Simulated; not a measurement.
# Bi3As2: one candidate structure, part 2 of 3

Aim: relax Bi3As2 from this start, Mg3P2 type (Pn-3m, No. 224), and see where it ends.

DFT PBE, scalar-relativistic, plane waves, PAW.

### 3 Rough relaxation on the coarse mesh

input.yaml reads:

```yaml
crystal:
  lattice:
    - [6.7475194178, 0.0, 0.0]
    - [0.0, 6.7475194178, 0.0]
    - [0.0, 0.0, 6.7475194178]
  atoms:
    - { symbol: Bi, position: [0.0, 0.5, 0.5] }
    - { symbol: Bi, position: [0.0, 0.5, 0.0] }
    - { symbol: Bi, position: [0.5, 0.0, 0.5] }
    - { symbol: Bi, position: [0.0, 0.0, 0.5] }
    - { symbol: Bi, position: [0.5, 0.0, 0.0] }
    - { symbol: Bi, position: [0.5, 0.5, 0.0] }
    - { symbol: As, position: [0.25, 0.25, 0.25] }
    - { symbol: As, position: [0.25, 0.75, 0.75] }
    - { symbol: As, position: [0.75, 0.75, 0.25] }
    - { symbol: As, position: [0.75, 0.25, 0.75] }
basis:
  ecutwfc: 420
kpoints:
  mp_grid: { grid: [4, 4, 4] }
hamiltonian:
  xc: pbe
scf:
  occupations: { method: gaussian, width: 0.1 }
  lower_state_search: "off"
output:
  forces: true
  stress: true
  eigenvalues: true
relax:
  adjacent_minimum: "off"
  f_tol: 0.04
  max_steps: 70
  cell: { stress_tol: 0.4 }
```

The run is started by

```sh
dft run input.yaml --threads 1 --pin off --max-ram 2560MiB --backend cpu --events-out ev --progress --plain --runs-dir out
```

Standard output:

```text
Warning: RAYON_NUM_THREADS=1 ignored (pool sized by the plan → 1); use --threads N
Engine: dft, aarch64-unknown-linux-gnu
Pseudopotentials: kind: paw
Pseudopotential: Bi, paw, valence charge 15, recommended cutoff 420 eV (normal), Bi.paw
Pseudopotential: As, paw, valence charge 15, recommended cutoff 420 eV (normal), As.paw
Functional definition: PBE
  parameter kappa = 0.804
  parameter beta = 0.06672455060314922
  exchange = pbe_x(kappa = kappa, mu = beta*pi^2/3)
  correlation = pbe_c(beta = beta)
Crystal: 10 atoms, lattice volume = 307.208 Å³
Basis set: ecut = 420 eV, 6031 PW (Γ), exchange–correlation on 96×96×96 points (8 copies of the dense FFT grid, shifted against one another)
Bands: 90, of which v1, the nominal top of the filled ones, is band 75 counted from 1 (74 counted from 0)
Symmetry: 48 space group operations
Space group: Pn-3m (ITA 224), of the structure as read, at distance tolerance 6.7e-5 Å
k-points: 10 of 64
Non-local potential: Bi, projectors of the file, l = 0: 2, l = 1: 2, l = 2: 2, l = 3: 2
Non-local potential: As, projectors of the file, l = 0: 2, l = 1: 2, l = 2: 3, l = 3: 1
PAW form: soft (Blöchl's): semilocal exchange-correlation on the pseudo side does not see the compensation charge
PAW one-centre angular grid: Bi, 590 points (default); XC on 64 Gauss nodes
PAW one-centre angular grid: As, 590 points (default); XC on 64 Gauss nodes
Initial density: superposition of atomic densities (neutral atoms: chi_scale 0, normalization atom), corrected by the library's trained network
Initial wavefunctions: pseudopotential atomic-orbital guess
Functional: x = pbe(κ = 0.804, μ = 0.2195149727645171), c = pbe(β = 0.06672455060314922)
SCF iter   1: F=—  HF=-93800.081120 eV  |F-HF|=—  |Δ(HF+E_count)|=         —  Δρ=2.44e-3  dr2=2.86e-2  ethr=1.77e-3  ⟨swp⟩=6.0  Hψ=3395  notcnv=0  defer=2
preconditioner: auto → LDOS  [insulator: Δε(μ)=0.269 eV  Ē_g=17.720 eV  σ=0.100 eV  W_gap=0.57  n_scr=80 (ndim 8)  ℏωp=22.2 eV  f_vac=0.106  D(μ)=8.22/eV (n_scr^D=56)  ε∞_Penn≈2.6  β→1.0]
SCF iter   2: F=—  HF=-93800.069565 eV  |F-HF|=—  |Δ(HF+E_count)|=   1.16e-2  Δρ=7.02e-4  dr2=1.16e-3  ethr=1.90e-5  ⟨swp⟩=2.1  Hψ=1387  notcnv=0  defer=3
SCF iter   3: F=—  HF=-93800.070678 eV  |F-HF|=—  |Δ(HF+E_count)|=   1.11e-3  Δρ=1.86e-4  dr2=1.53e-4  ethr=7.72e-7  ⟨swp⟩=2.0  Hψ=1580  notcnv=0  defer=3
SCF iter   4: F=—  HF=-93800.070699 eV  |F-HF|=—  |Δ(HF+E_count)|=   2.05e-5  Δρ=8.07e-5  dr2=2.98e-5  ethr=1.02e-7  ⟨swp⟩=2.0  Hψ=1583  notcnv=0  defer=3
SCF iter   5: F=—  HF=-93800.070550 eV  |F-HF|=—  |Δ(HF+E_count)|=   1.49e-4  Δρ=1.83e-5  dr2=1.40e-6  ethr=1.99e-8  ⟨swp⟩=2.0  Hψ=1580  notcnv=0  defer=3
SCF iter   6: F=—  HF=-93800.070551 eV  |F-HF|=—  |Δ(HF+E_count)|=   7.45e-7  Δρ=5.04e-6  dr2=1.36e-7  ethr=9.33e-10  ⟨swp⟩=2.0  Hψ=1580  notcnv=0  defer=3
SCF iter   7: F=-93800.070551 eV  HF=-93800.070551 eV  |F-HF|=4.73e-9  |Δ(HF+E_count)|=   4.99e-8  Δρ=2.30e-6  dr2=1.44e-8  ethr=6.67e-11  ⟨swp⟩=10.1  Hψ=4195  notcnv=0
SCF 1 converged in 7 iterations: F = -93800.070551 eV  dr2 = 1.44e-8
relax step   1: F+E_penalty+E_count = -93800.07055072 eV  Δ(F+E_penalty+E_count) = +0.000e0 eV  max|allowed force component| = 6.014e-17 eV/Å  Δτ_max = 0.0000 Å  P = +6.745 GPa  Ω = 307.208 Å³  (7 SCF iters, dr2 threshold 1.00e-7 eV, accepted)
Crystal: 10 atoms, lattice volume = 354.363 Å³
Basis set: ecut = 420 eV, 6931 PW (Γ), exchange–correlation on 96×96×96 points (8 copies of the dense FFT grid, shifted against one another)
Initial density: handed on by an earlier stage of this run
Initial wavefunctions: those handed on with the density
iter 1 solved again at ethr=3.19e-5 eV; its pass at ethr=3.10e-3 eV (dr2=4.78e-2 eV) is discarded
SCF iter   1: F=—  HF=-93800.772681 eV  |F-HF|=—  |Δ(HF+E_count)|=         —  Δρ=2.35e-3  dr2=5.14e-2  ethr=3.19e-5  ⟨swp⟩=1.8  Hψ=5377  notcnv=0
preconditioner: auto → LDOS  [insulator: Δε(μ)=0.118 eV  Ē_g=7.760 eV  σ=0.100 eV  W_gap=0.56  n_scr=80 (ndim 8)  ℏωp=13.9 eV  f_vac=0.148  D(μ)=9.12/eV (n_scr^D=56)  ε∞_Penn≈4.2  β→1.0]
SCF iter   2: F=—  HF=-93800.763184 eV  |F-HF|=—  |Δ(HF+E_count)|=   9.50e-3  Δρ=8.05e-4  dr2=3.28e-3  ethr=3.19e-5  ⟨swp⟩=2.0  Hψ=1258  notcnv=0
SCF iter   3: F=—  HF=-93800.764786 eV  |F-HF|=—  |Δ(HF+E_count)|=   1.60e-3  Δρ=3.63e-4  dr2=1.04e-3  ethr=2.19e-6  ⟨swp⟩=2.0  Hψ=1654  notcnv=0
SCF iter   4: F=—  HF=-93800.763497 eV  |F-HF|=—  |Δ(HF+E_count)|=   1.29e-3  Δρ=1.18e-4  dr2=9.95e-5  ethr=6.96e-7  ⟨swp⟩=2.0  Hψ=1655  notcnv=0
SCF iter   5: F=—  HF=-93800.763450 eV  |F-HF|=—  |Δ(HF+E_count)|=   4.76e-5  Δρ=3.75e-5  dr2=1.02e-5  ethr=6.64e-8  ⟨swp⟩=2.0  Hψ=1145  notcnv=0
SCF iter   6: F=-93800.763455 eV  HF=-93800.763456 eV  |F-HF|=1.78e-7  |Δ(HF+E_count)|=   6.02e-6  Δρ=6.35e-6  dr2=2.28e-7  ethr=6.67e-10  ⟨swp⟩=4.8  Hψ=4260  notcnv=0
SCF 2 converged in 6 iterations: F = -93800.763455 eV  dr2 = 2.28e-7
relax step   2: F+E_penalty+E_count = -93800.76345545 eV  Δ(F+E_penalty+E_count) = -6.929e-1 eV  max|allowed force component| = 6.193e-17 eV/Å  Δτ_max = 0.0000 Å  P = -1.015 GPa  Ω = 354.363 Å³  energy of the carried Pulay correction = -7.847e-3 eV  (6 SCF iters, dr2 threshold 1.00e-6 eV, accepted)
Crystal: 10 atoms, lattice volume = 347.392 Å³
Basis set: ecut = 420 eV, 6763 PW (Γ), exchange–correlation on 96×96×96 points (8 copies of the dense FFT grid, shifted against one another)
iter 1 solved again at ethr=6.00e-7 eV; its pass at ethr=3.10e-3 eV (dr2=9.01e-4 eV) is discarded
SCF iter   1: F=—  HF=-93800.791487 eV  |F-HF|=—  |Δ(HF+E_count)|=         —  Δρ=2.91e-4  dr2=7.65e-4  ethr=6.00e-7  ⟨swp⟩=3.0  Hψ=4829  notcnv=0
preconditioner: auto → LDOS  [insulator: Δε(μ)=0.129 eV  Ē_g=7.856 eV  σ=0.100 eV  W_gap=0.59  n_scr=80 (ndim 8)  ℏωp=14.1 eV  f_vac=0.132  D(μ)=9.03/eV (n_scr^D=56)  ε∞_Penn≈4.2  β→1.0]
SCF iter   2: F=—  HF=-93800.791294 eV  |F-HF|=—  |Δ(HF+E_count)|=   1.93e-4  Δρ=1.01e-4  dr2=4.80e-5  ethr=5.10e-7  ⟨swp⟩=2.1  Hψ=1217  notcnv=0
SCF iter   3: F=—  HF=-93800.791319 eV  |F-HF|=—  |Δ(HF+E_count)|=   2.50e-5  Δρ=4.84e-5  dr2=1.71e-5  ethr=3.20e-8  ⟨swp⟩=2.0  Hψ=1654  notcnv=0
SCF iter   4: F=—  HF=-93800.791295 eV  |F-HF|=—  |Δ(HF+E_count)|=   2.38e-5  Δρ=1.49e-5  dr2=1.48e-6  ethr=1.14e-8  ⟨swp⟩=2.0  Hψ=1655  notcnv=0
SCF iter   5: F=-93800.791296 eV  HF=-93800.791296 eV  |F-HF|=4.90e-8  |Δ(HF+E_count)|=   9.17e-7  Δρ=4.50e-6  dr2=1.23e-7  ethr=6.67e-10  ⟨swp⟩=6.7  Hψ=3755  notcnv=0
SCF 3 converged in 5 iterations: F = -93800.791296 eV  dr2 = 1.23e-7
relax step   3: F+E_penalty+E_count = -93800.79129613 eV  Δ(F+E_penalty+E_count) = -2.784e-2 eV  max|allowed force component| = 3.643e-17 eV/Å  Δτ_max = 0.0000 Å  P = -0.200 GPa  Ω = 347.392 Å³  energy of the carried Pulay correction = -6.757e-3 eV  (5 SCF iters, dr2 threshold 1.00e-6 eV, accepted)
Initial wavefunctions: pseudopotential atomic-orbital guess (no wavefunctions were taken with the density)
iter 1 solved again at ethr=1.08e-7 eV; its pass at ethr=3.10e-3 eV (dr2=1.62e-4 eV) is discarded
SCF iter   1: F=—  HF=-93800.761370 eV  |F-HF|=—  |Δ(HF+E_count)|=         —  Δρ=6.29e-4  dr2=6.59e-5  ethr=1.08e-7  ⟨swp⟩=3.9  Hψ=5897  notcnv=0
preconditioner: auto → LDOS  [insulator: Δε(μ)=0.129 eV  Ē_g=7.856 eV  σ=0.100 eV  W_gap=0.59  n_scr=80 (ndim 8)  ℏωp=14.1 eV  f_vac=0.133  D(μ)=9.01/eV (n_scr^D=56)  ε∞_Penn≈4.2  β→1.0]
SCF iter   2: F=—  HF=-93800.797390 eV  |F-HF|=—  |Δ(HF+E_count)|=   3.60e-2  Δρ=3.82e-5  dr2=1.24e-5  ethr=4.39e-8  ⟨swp⟩=3.0  Hψ=1782  notcnv=0
SCF iter   3: F=—  HF=-93800.797600 eV  |F-HF|=—  |Δ(HF+E_count)|=   2.10e-4  Δρ=2.25e-5  dr2=3.17e-6  ethr=8.24e-9  ⟨swp⟩=2.0  Hψ=1653  notcnv=0
SCF iter   4: F=—  HF=-93800.797624 eV  |F-HF|=—  |Δ(HF+E_count)|=   2.36e-5  Δρ=9.21e-6  dr2=5.46e-7  ethr=2.11e-9  ⟨swp⟩=2.0  Hψ=1654  notcnv=0
SCF iter   5: F=—  HF=-93800.797625 eV  |F-HF|=—  |Δ(HF+E_count)|=   8.28e-7  Δρ=2.36e-6  dr2=3.76e-8  ethr=3.64e-10  ⟨swp⟩=2.0  Hψ=1655  notcnv=0
SCF iter   6: F=-93800.797625 eV  HF=-93800.797625 eV  |F-HF|=7.57e-10  |Δ(HF+E_count)|=   4.60e-8  Δρ=9.08e-7  dr2=5.04e-9  ethr=4.27e-12  ⟨swp⟩=6.0  Hψ=3510  notcnv=0
SCF 4 converged in 6 iterations: F = -93800.797625 eV  dr2 = 5.04e-9
relax step   4: F+E_penalty+E_count = -93800.79762461 eV  Δ(F+E_penalty+E_count) = -6.328e-3 eV  max|allowed force component| = 3.013e-17 eV/Å  Δτ_max = 0.0000 Å  P = -0.198 GPa  Ω = 347.392 Å³  stress off target by 1.98e-1 GPa  SCF on the basis re-selected at this cell (its energy is not comparable with the rows above)  (6 SCF iters)
basis re-selected at this cell: Δ(F+E_penalty+E_count) = -6.328e-3 eV, ΔP = +0.002 GPa vs the last step (what re-selecting the basis moved, of the pressure what is left beyond the Pulay correction that the steps carried, after the strain that the cell walked since its last selection, with what the two solves' SCF thresholds leave and, on support functions, any second-order correction that the steps lacked; it is no measure of the basis error at this ecutwfc). This SCF's stress stands 1.98e-1 GPa from its target on what of the cell is left free (relax.cell.stress_tol is 4.00e-1 GPa) and its largest allowed force component is 3.01e-17 eV/Å (relax.f_tol is 4.00e-2 eV/Å): within both
SCF converged after 6 iterations
Free energy (F): -93800.797625 eV
Harris-Foulkes:  -93800.797625 eV  (|F-HF|=7.57e-10)
Internal energy: -93800.752523 eV  (E = F + TS)
E sigma→0 (E₀):  -93800.775074 eV
Entropy (-TS):   -0.045102 eV (-4.510 meV/atom)
Fermi energy:    7.921154 eV
--- Per-component energies (eV) ---
  E_band       = -1895.413774
  E_kinetic    = 2215.788944
  E_local      = -18780.709709  (includes V_loc(G=0)·N_el)
  E_nonlocal   = 675.990558
  E_hartree    = 7975.784475
  E_xc         = -1221.217361
  E_vxc        = -1177.123945  (∫ρ·V_xc dr)
  E_paw        = -71314.604548  (= ΣΔE_a)
  E_vpaw       = -780.931601  (= ΣTr[D̂ρ^β])
  E_aug_tail   = -0.002620  (compensation charges beyond the density's cutoff)
  E_ewald      = -13351.782261
  E_smearing   = -0.045102  (= −TS)
  E_closure    = -0.000000  (closes the sum)
  Σ components = -93800.797625   (vs F -93800.797625, Δ=0.00e0)
--- Forces (eV/Å), atoms counted from 1 ---
  atom   1  Bi     0.00000000     0.00000000     0.00000000
  atom   2  Bi    -0.00000000    -0.00000000    -0.00000000
  atom   3  Bi     0.00000000     0.00000000     0.00000000
  atom   4  Bi     0.00000000     0.00000000    -0.00000000
  atom   5  Bi    -0.00000000    -0.00000000    -0.00000000
  atom   6  Bi    -0.00000000    -0.00000000     0.00000000
  atom   7  As    -0.00000000     0.00000000    -0.00000000
  atom   8  As    -0.00000000    -0.00000000     0.00000000
  atom   9  As     0.00000000     0.00000000    -0.00000000
  atom  10  As     0.00000000     0.00000000    -0.00000000
  max |Σ_I F_I| component: 5.78e-18 eV/Å
--- Stress (GPa, compression-positive) ---
       -0.198204      -0.000000      -0.000000
       -0.000000      -0.198204      -0.000000
       -0.000000      -0.000000      -0.198204
  P = ⅓ Tr σ = -0.1982 GPa (-1.982 kbar)
--- Band table (eV; the first three rows and the last of 10) ---
  k-point 0: bands = ["-27.7453", "-27.7453", "-27.7452", "-27.7452", "-27.7452", "-27.7452", "-27.7452", "-27.7452", "-27.6648", "-27.6648", "-27.6648", "-27.6648", "-27.6648", "-27.6648", "-27.6648", "-27.6648", "-27.6388", "-27.6387", "-27.6387", "-27.6387", "-15.1370", "-15.1183", "-15.1183", "-15.0830", "-15.0830", "-15.0799", "-15.0799", "-15.0799", "-15.0726", "-15.0726", "-15.0726", "-15.0699", "-15.0416", "-15.0416", "-15.0416", "-15.0352", "-15.0352", "-15.0352", "-15.0087", "-15.0087", "-15.0087", "-15.0080", "-15.0080", "-15.0080", "-15.0063", "-14.9903", "-14.9903", "-14.9553", "-14.9553", "-14.9300", "-5.3416", "-3.5800", "-3.5800", "-2.6829", "-2.6829", "-2.6829", "-2.1001", "-2.1001", "-1.7098", "0.1055", "3.1142", "3.1142", "3.1142", "4.6018", "4.6018", "4.6018", "5.6340", "5.6340", "5.6340", "6.5503", "6.5503", "6.5503", "6.9643", "7.5829", "7.5829", "7.5829", "8.6765", "8.6765", "10.6411", "10.6411", "10.6411", "11.0167", "11.0167", "11.0167", "11.1351", "11.1512", "11.1512", "11.1512", "12.0346", "12.0346"]
  k-point 1: bands = ["-27.7453", "-27.7453", "-27.7452", "-27.7452", "-27.7452", "-27.7452", "-27.7452", "-27.7452", "-27.6648", "-27.6648", "-27.6648", "-27.6648", "-27.6648", "-27.6648", "-27.6648", "-27.6648", "-27.6387", "-27.6387", "-27.6387", "-27.6387", "-15.1292", "-15.1187", "-15.1038", "-15.0835", "-15.0788", "-15.0749", "-15.0749", "-15.0737", "-15.0717", "-15.0678", "-15.0678", "-15.0649", "-15.0428", "-15.0428", "-15.0406", "-15.0361", "-15.0361", "-15.0361", "-15.0128", "-15.0128", "-15.0118", "-15.0118", "-15.0106", "-15.0085", "-15.0081", "-15.0009", "-14.9902", "-14.9703", "-14.9544", "-14.9391", "-5.1913", "-4.1000", "-3.4246", "-2.6774", "-2.6774", "-2.4128", "-2.2712", "-2.0910", "-1.5430", "-0.1988", "3.1195", "3.1195", "3.8135", "4.3538", "4.3538", "4.9293", "5.7893", "5.7893", "5.9296", "6.3631", "6.5225", "6.5802", "6.5802", "7.4749", "8.0202", "8.1858", "8.1858", "8.9254", "9.7633", "9.9552", "9.9552", "10.5962", "10.5962", "10.9573", "11.1565", "11.3026", "11.3979", "11.3979", "11.7798", "11.8990"]
  k-point 2: bands = ["-27.7453", "-27.7453", "-27.7452", "-27.7452", "-27.7452", "-27.7452", "-27.7452", "-27.7452", "-27.6648", "-27.6648", "-27.6648", "-27.6648", "-27.6648", "-27.6648", "-27.6648", "-27.6648", "-27.6387", "-27.6387", "-27.6387", "-27.6387", "-15.1210", "-15.1210", "-15.0871", "-15.0871", "-15.0762", "-15.0762", "-15.0682", "-15.0682", "-15.0620", "-15.0620", "-15.0445", "-15.0445", "-15.0387", "-15.0387", "-15.0386", "-15.0386", "-15.0371", "-15.0371", "-15.0354", "-15.0354", "-15.0170", "-15.0170", "-15.0160", "-15.0160", "-15.0084", "-15.0084", "-14.9875", "-14.9875", "-14.9503", "-14.9503", "-4.7555", "-4.7555", "-2.9882", "-2.9882", "-2.6718", "-2.6718", "-2.0909", "-2.0909", "-0.8908", "-0.8908", "3.1134", "3.1134", "4.2425", "4.2425", "5.4863", "5.4863", "5.5481", "5.5481", "5.6207", "5.6207", "6.4281", "6.4281", "7.2457", "7.2457", "8.3356", "8.3356", "8.5376", "8.5376", "9.6304", "9.6304", "9.7818", "9.7818", "10.1555", "10.1555", "11.1347", "11.1347", "11.7555", "11.7555", "11.7938", "11.7938"]
  k-point 9: bands = ["-27.7452", "-27.7452", "-27.7452", "-27.7452", "-27.7452", "-27.7452", "-27.7452", "-27.7452", "-27.6648", "-27.6648", "-27.6648", "-27.6648", "-27.6648", "-27.6648", "-27.6648", "-27.6648", "-27.6387", "-27.6387", "-27.6387", "-27.6387", "-15.0486", "-15.0465", "-15.0465", "-15.0465", "-15.0453", "-15.0453", "-15.0453", "-15.0412", "-15.0412", "-15.0404", "-15.0404", "-15.0404", "-15.0382", "-15.0382", "-15.0382", "-15.0363", "-15.0363", "-15.0363", "-15.0362", "-15.0362", "-15.0362", "-15.0357", "-15.0357", "-15.0357", "-15.0353", "-15.0353", "-15.0353", "-15.0353", "-15.0353", "-15.0353", "-4.1389", "-4.1389", "-4.1389", "-3.1927", "-3.1927", "-3.1927", "-2.6780", "-0.7583", "-0.7583", "-0.7583", "3.8966", "4.5630", "4.5630", "4.5630", "4.8003", "4.8003", "5.4272", "5.4272", "5.4272", "6.8145", "6.8145", "6.8145", "7.3895", "7.3895", "7.5590", "7.5590", "7.5590", "8.3700", "8.3700", "8.3700", "8.6434", "10.8840", "10.8840", "10.8840", "11.1363", "11.2308", "11.2308", "11.2308", "11.4871", "11.4871"]
--- Relaxed structure (3 steps of the walk, 3 accepted, 1 SCFs on fresh bases) ---
  F+E_penalty+E_count = -93800.79762461 eV   max|allowed force component| = 3.013e-17 eV/Å   (the final SCF, on the basis selected at the relaxed cell)
  cell:  # Å, volume = 347.3922 Å³
    - [7.029752322952066, -1.2839532962581572e-34, -1.6691392851356043e-33]
    - [-1.2839532962581578e-34, 7.029752322952066, 0.0]
    - [-1.925929944387236e-33, 0.0, 7.029752322952066]
  atoms:
    - { symbol: Bi, position: [-1.1368353315288961e-33, 0.5, 0.5] }
    - { symbol: Bi, position: [-7.919433489539614e-34, 0.5, -2.7323026697137964e-34] }
    - { symbol: Bi, position: [0.5, 2.3088065337826135e-34, 0.5] }
    - { symbol: Bi, position: [-7.761853531983829e-34, -1.0211850221133053e-34, 0.5] }
    - { symbol: Bi, position: [0.5, 4.639800622909758e-34, 4.9207314953541466e-34] }
    - { symbol: Bi, position: [0.5, 0.5, 5.649836119724308e-35] }
    - { symbol: As, position: [0.25, 0.25, 0.25] }
    - { symbol: As, position: [0.25, 0.7500000000000001, 0.7500000000000001] }
    - { symbol: As, position: [0.7500000000000001, 0.7500000000000001, 0.25] }
    - { symbol: As, position: [0.7500000000000001, 0.25, 0.7500000000000001] }
```

Wall time 86 s (1 thread of Arm Neoverse V1, shared host); peak memory 0.65 GiB.

Step by step:

```csv
step,E - E(step 1) (eV/cell),largest force component (eV/Å),pressure (GPa),volume (Å³)
1,0.0000,0.0000,6.74,307.21
2,-0.6929,0.0000,-1.01,354.36
3,-0.7207,0.0000,-0.20,347.39
4,-0.7271,0.0000,-0.20,347.39
```

Step 1 is the start. Step 4 repeats the geometry before it on a plane-wave basis chosen anew for that cell, so its energy need not be comparable with the rows above.

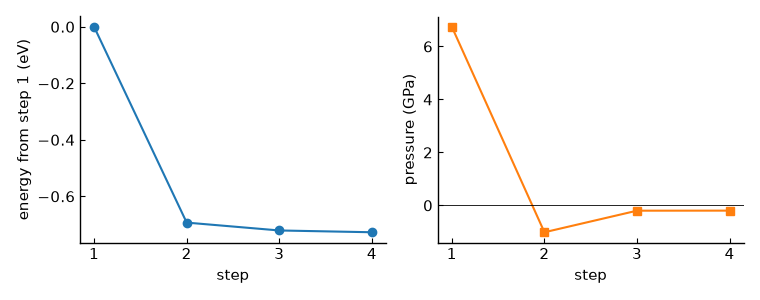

Energy and pressure along the relaxation.

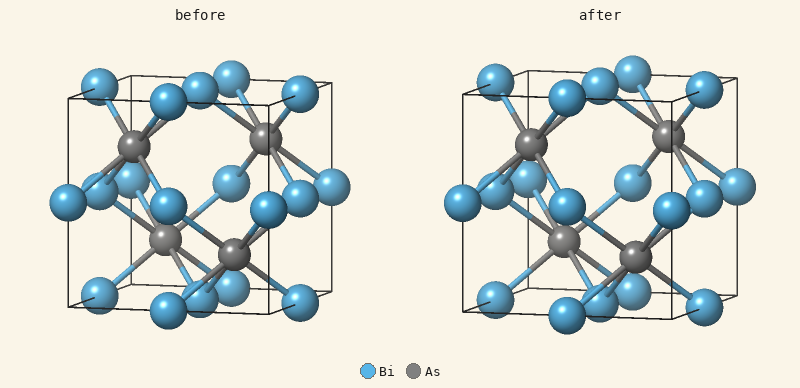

Before and after, at one scale.

|  | before | after | change |
| --- | --- | --- | --- |
| a (Å) | 6.748 | 7.030 | +4.2 % |
| b (Å) | 6.748 | 7.030 | +4.2 % |
| c (Å) | 6.748 | 7.030 | +4.2 % |
| volume (Å³/atom) | 30.72 | 34.74 | +13.1 % |
| shortest distance (Å) | 2.922 | 3.044 | +4.2 % |
| space group (0.01 Å) | Pn-3m | Pn-3m | same |

The run keeps the 48 symmetry operations of the start, so it could not have lowered the symmetry.

(Continued in part 3 of 3.)
